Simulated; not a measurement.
**Cl$_{2}$H$_{4}$N$_{2}$Si (Si(NH2)2Cl2): density, localisation and related maps**

Input file:

```
crystal:
  periodic: [false, false, false]
  atoms:
    - {symbol: Si, position_ang: [-0.369650, 0.007657, -0.258468]}
    - {symbol: N, position_ang: [-0.339475, -0.230079, 1.440901]}
    - {symbol: H, position_ang: [0.097607, 0.485154, 2.027610]}
    - {symbol: H, position_ang: [-1.152863, -0.648330, 1.897077]}
    - {symbol: N, position_ang: [1.243424, 0.210272, -0.808275]}
    - {symbol: H, position_ang: [1.923053, -0.530205, -0.616947]}
    - {symbol: H, position_ang: [1.404945, 0.645516, -1.718831]}
    - {symbol: Cl, position_ang: [-1.379590, 1.693884, -0.964419]}
    - {symbol: Cl, position_ang: [-1.427441, -1.633868, -0.998658]}
basis:
  gaussian: {orbitals: def2-TZVP, initial_orbitals: start.molden}
hamiltonian: {xc: pbe0, dispersion: d4}
scf: {omitted_lower_state_checks: [starts]}
output: {orbitals: {seedname: orbitals}}
```

Launched as:

```sh
dft run in.yaml --threads 4 --pin off --events-out ev --progress --plain --max-ram 3916MiB
```

Geometry: PBE-D4/def2-SVP.

Theory: RKS PBE0-D4/def2-TZVP.

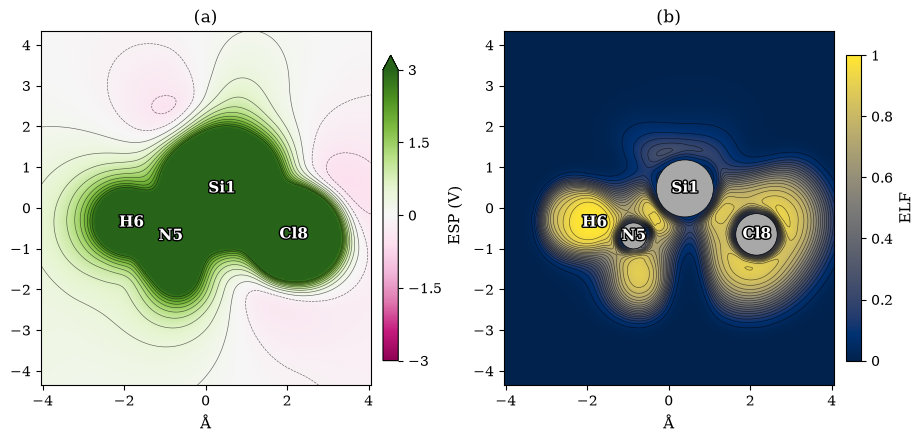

Figure 1. (a) electrostatic potential; (b) ELF on the plane of atoms N5, Si1 and Cl8. Grey discs cover the atomic cores in the ELF map.

What does the map show?

The section cuts through Si, N, H and Cl sites.
Si–N (1.72 Å): the ELF peaks at about 0.90 between the atoms, as expected for a shared but strongly polarised pair.
Si–Cl (2.09 Å): the ELF peaks at about 0.90 between the atoms: a polar covalent bond.
N–H (1.02 Å): the ELF climbs to about 1 towards the hydrogen, as it does in any bond to H; a covalent bond by its length.
The ELF also peaks beside Cl8, away from the bonds: lone-pair regions.
In this plane, outside the dense part of the molecule, the potential is most negative (−0.6 V) near Cl8.

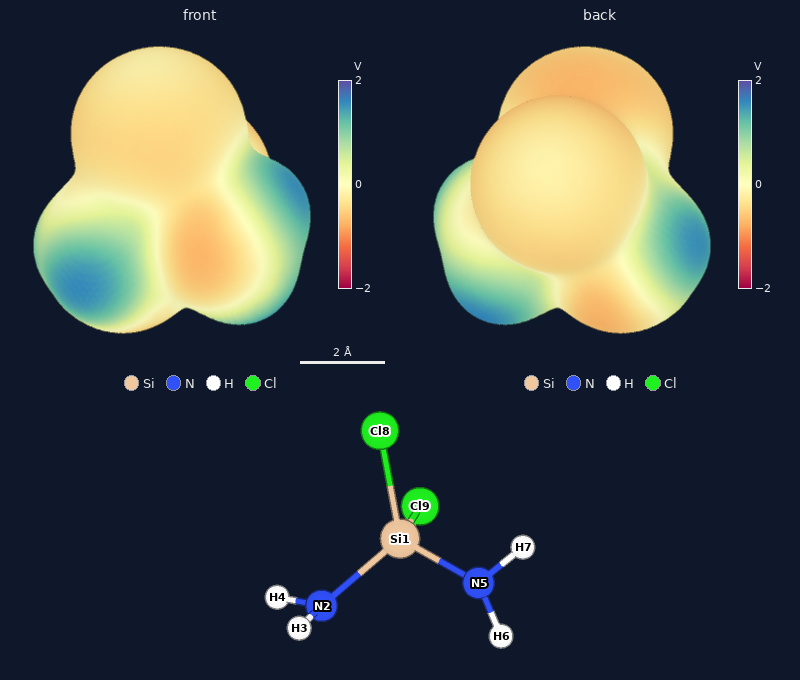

Figure 2. The electrostatic potential painted on the density surface at 0.001 e/bohr³, seen from the front and from behind; the colour scale runs from red (negative) to blue (positive). The bare structure is drawn below in the same view.

Which sites attract a positive test charge, and which a negative one?

A positive charge is drawn to the negative regions and a negative charge to the positive ones. The most negative region (about −0.7 V) lies over N2, N5, Cl8 and Cl9, the most positive (about +1.6 V) over H3, H4, H6 and H7.

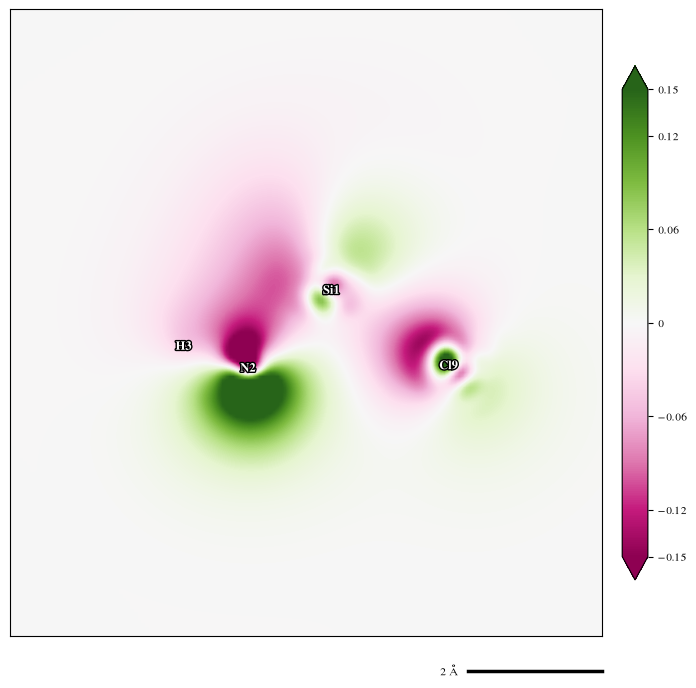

Figure 3. The HOMO on the plane of atoms Si1, N2 and H3 (values in Å⁻³ᐟ²; the overall sign is arbitrary).

What is the character of this orbital?

Its weight (Hirshfeld) is mainly on N2 (about 30 %), N5 (about 30 %), Cl8 (about 15 %) and Cl9 (about 15 %); largely a combination of lone pairs on N2, N5, Cl8 and Cl9. Its energy is −8.06 eV.

Time and hardware: the PBE0-D4/def2-TZVP single point behind this (9 atoms in its input) took 1.9 s (wall time) on 4 threads of Arm Neoverse V2. The host was shared, and the program was a development build.
